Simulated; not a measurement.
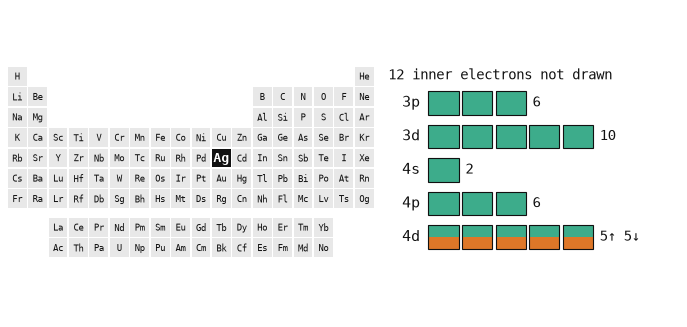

Figure 1. Left, the place of silver in the periodic table; right, the outer shells as the input fills them: a box for each of the 2l + 1 orbitals, shaded by the share of the shell that is filled, up spin in the upper half and down spin in the lower, with the electron count at the right.

**Atomic calculation, with input and output: Ag⁺**

- system: the Ag⁺ ion in the configuration [Kr] 4d10.
- method: scalar-relativistic Kohn-Sham, PBE, spin-polarised, spherical densities, finite nucleus (the in-house radial solver)

**The input**
```
Z 47
configuration [Kr] 4d5 4d5
relativity scalar-relativistic
functional pbe,pbe
spin polarised
nucleus finite rms 4.5454 fm
c 137.035999084
```

Energies in input and log are in hartree, lengths in bohr (the nuclear radius in fm).

**Log**
```
1s      1   1.0000        -931.13158120
2s      1   1.0000        -137.34952545
2p      1   3.0000        -123.23196885
3s      1   1.0000         -25.42362521
3p      1   3.0000         -20.78599514
3d      1   5.0000         -13.47193182
4s      1   1.0000          -3.79515759
4p      1   3.0000          -2.45574426
4d      1   5.0000          -0.57471401
1s      2   1.0000        -931.13158120
2s      2   1.0000        -137.34952545
2p      2   3.0000        -123.23196885
3s      2   1.0000         -25.42362521
3p      2   3.0000         -20.78599514
3d      2   5.0000         -13.47193182
4s      2   1.0000          -3.79515759
4p      2   3.0000          -2.45574426
4d      2   5.0000          -0.57471401
Etot -5315.640136434224
Ekin 5522.13168924399
Encl -12835.125937759047
Eh 2146.2678669451034
Exc -148.91375486427035
err 7.749395161368484e-09
it 14
```

**Orbitals**

| orbital | occupation | energy (eV) | ⟨r⟩ (bohr) | outer maximum (bohr) |
| --- | --- | --- | --- | --- |
| 1s up | 1 | −25337.4 | 0.03111 | 0.0202 |
| 1s down | 1 | −25337.4 | 0.03111 | 0.0202 |
| 2s up | 1 | −3737.5 | 0.1349 | 0.114 |
| 2s down | 1 | −3737.5 | 0.1349 | 0.114 |
| 2p up | 3 | −3353.3 | 0.1177 | 0.0911 |
| 2p down | 3 | −3353.3 | 0.1177 | 0.0911 |
| 3s down | 1 | −691.812 | 0.3685 | 0.333 |
| 3s up | 1 | −691.812 | 0.3685 | 0.333 |
| 3p down | 3 | −565.616 | 0.3676 | 0.326 |
| 3p up | 3 | −565.616 | 0.3676 | 0.326 |
| 3d up | 5 | −366.590 | 0.3458 | 0.274 |
| 3d down | 5 | −366.590 | 0.3458 | 0.274 |
| 4s up | 1 | −103.271 | 0.9126 | 0.823 |
| 4s down | 1 | −103.271 | 0.9126 | 0.823 |
| 4p down | 3 | −66.824 | 1.002 | 0.877 |
| 4p up | 3 | −66.824 | 1.002 | 0.877 |
| 4d down | 5 | −15.639 | 1.387 | 1.04 |
| 4d up | 5 | −15.639 | 1.387 | 1.04 |

**Slater integrals of the outer shells (hartree)**

| integral | value |
| --- | --- |
| F0(4d,4d) | 0.6592 |
| F2(4d,4d) | 0.3217 |
| F4(4d,4d) | 0.2082 |
| F0(4d,4p) | 0.7548 |
| F2(4d,4p) | 0.3644 |
| G1(4d,4p) | 0.4559 |
| G3(4d,4p) | 0.2771 |
| F0(4d,4s) | 0.7787 |
| G2(4d,4s) | 0.3320 |
| F0(4d,3d) | 0.9084 |
| F2(4d,3d) | 0.1678 |
| F4(4d,3d) | 0.0728 |
| G0(4d,3d) | 0.0518 |
| G2(4d,3d) | 0.0598 |
| G4(4d,3d) | 0.0455 |
| F0(4p,4p) | 0.8990 |
| F2(4p,4p) | 0.4704 |
| F0(4p,4s) | 0.9388 |
| G1(4p,4s) | 0.6362 |
| F0(4p,3d) | 1.1677 |

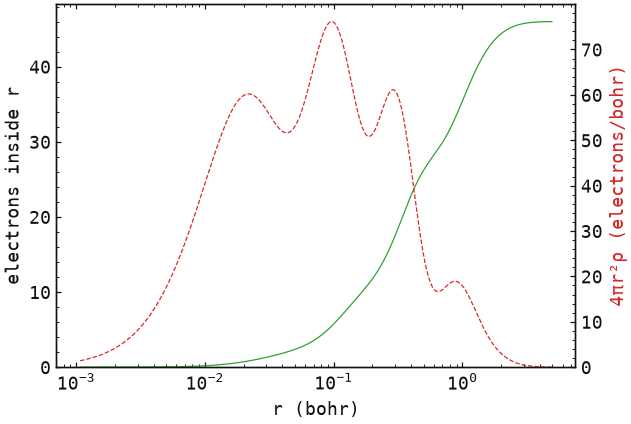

Figure 2. The number of electrons inside radius r (solid) and the radial density 4πr²ρ (dashed). The count levels off at 46 electrons. Half of them lie within 0.402 bohr, 90 % within 1.45 bohr and 99 % within 2.68 bohr. The radial density has minima at 0.0431, 0.188 and 0.644 bohr, where the count stands at 2.0, 11.1 and 29.0; these part the shells that the density resolves.

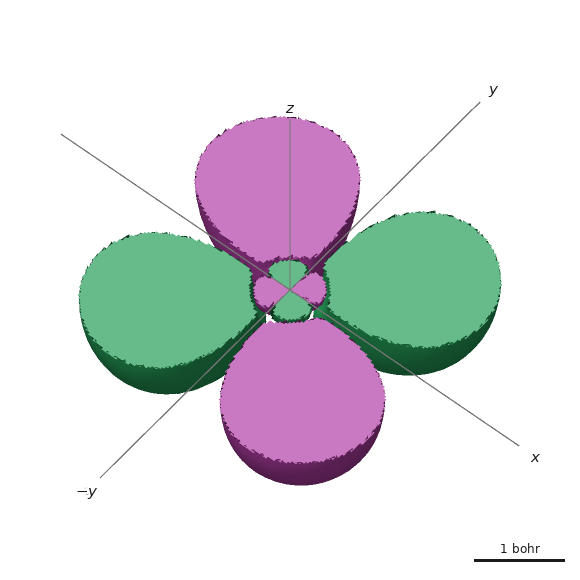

Figure 3. One occupied orbital is shown. The surface of constant |ψ| that holds about 85 % of the electron is drawn, green where ψ is positive and pink where it is negative, with the half in front of the xy plane cut away and the cut face painted. The radial function comes from the spherical calculation and is multiplied by a real spherical harmonic; the overall sign is chosen so that the largest lobe of P(r) is positive; at the scalar-relativistic level it is the large component. It is 4d(xy). It has the nodal planes xz and yz and 1 radial node, at r = 0.431 bohr. The outermost maximum of P² lies at 1.04 bohr, ⟨r⟩ = 1.39 bohr, 90 % of the charge lies within 2.24 bohr, and the eigenvalue is −15.6 eV, with 10 electrons in the shell.

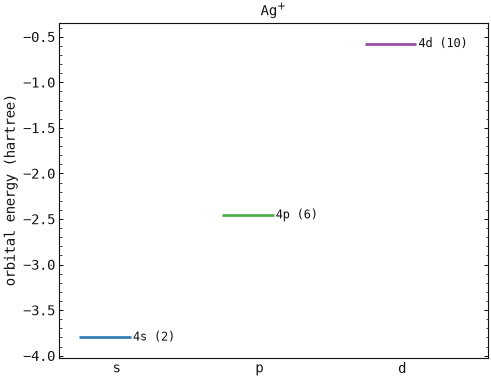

Figure 4. The outer levels are drawn by angular momentum (occupations in brackets). The highest occupied level is 4d at −0.575 hartree. From the top down the occupied levels run 4d (−0.575 hartree), 4p (−2.46 hartree), 4s (−3.80 hartree).

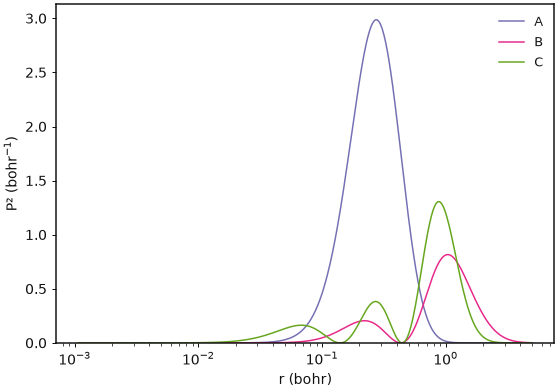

Figure 5. The radial probability densities P² of 3d, 4p and 4d. A is 3d; B is 4d; C is 4p. 3d: outer maximum at 0.274 bohr, ⟨r⟩ = 0.346 bohr, 0 nodes, eigenvalue −366.6 eV; 4p: outer maximum at 0.877 bohr, ⟨r⟩ = 1.00 bohr, 2 nodes, eigenvalue −66.8 eV; 4d: outer maximum at 1.04 bohr, ⟨r⟩ = 1.39 bohr, 1 node, eigenvalue −15.6 eV.

**Results in brief**

| quantity | value |
| --- | --- |
| outcome | converged |
| total energy | −5315.6401 hartree |
| kinetic energy | 5522.1317 hartree |
| electron–nucleus energy | −12835.1259 hartree |
| Hartree energy | 2146.2679 hartree |
| exchange–correlation energy | −148.913755 hartree |
| radius at density 0.001 e/bohr³ | 3.59 bohr |
| SCF iterations | 14 |
| hardware | 1 CPU thread, shared host |

The run behind this took 0.19 s (wall time) on one thread (processor not recorded).
